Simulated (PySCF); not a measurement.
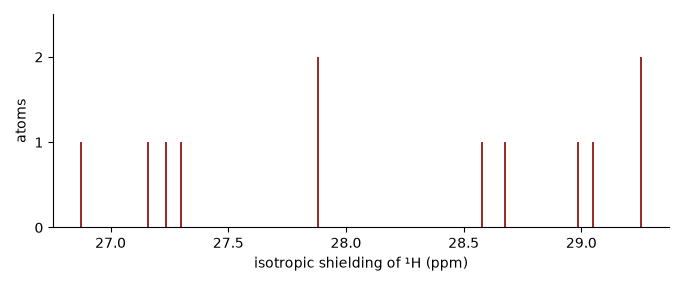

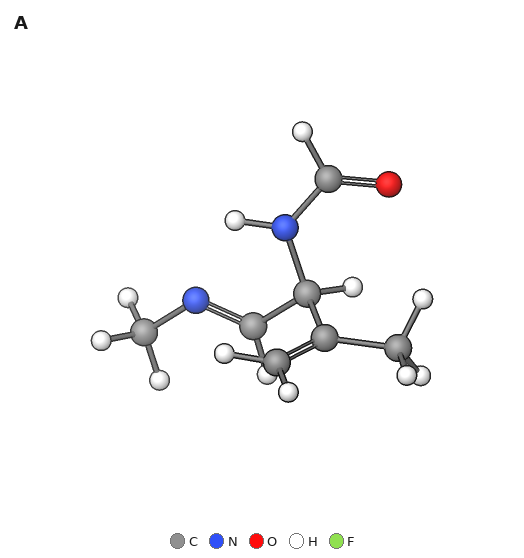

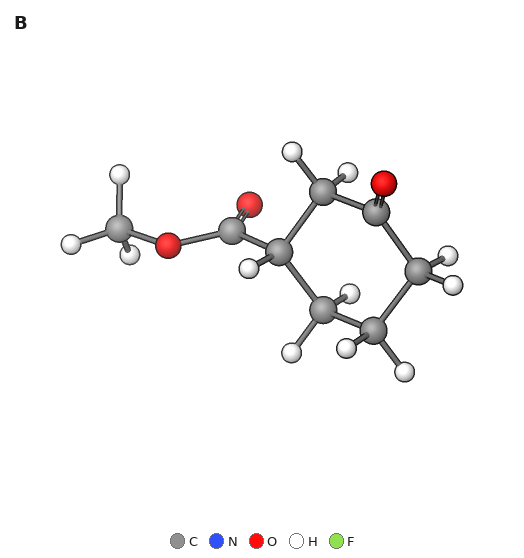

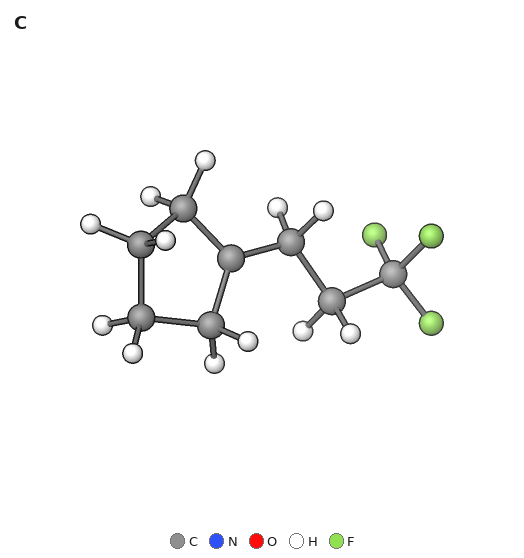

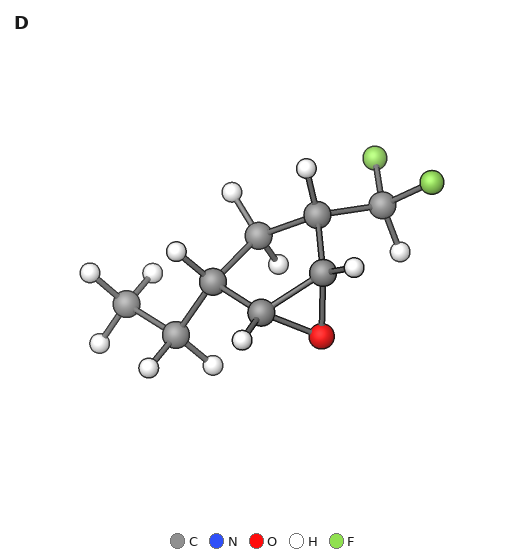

The sticks are computed shieldings of one of the molecules, for one fixed geometry (GFN2-xTB) with near-equal lines merged to their mean. Low shielding means a high chemical shift. Method: GIAO PBE0/pcSseg-1 NMR shielding, non-relativistic, gas phase (PySCF 2.14.0).

Which molecule gives this pattern?

C, `FC(F)(F)CC[C+]1CCCC1`. Its 12 H atoms give lines at 26.88, 27.16, 27.23, 27.30, 27.88 (2 atoms), 28.58, 28.68, 28.99, 29.05, 29.25 (2 atoms) ppm.

Cost: 4 timed runs behind this (PBE0/pcSseg-1 NMR shielding; inputs of 22 to 23 atoms) took 52 to 64 s of wall time each, on one thread (processor not recorded).
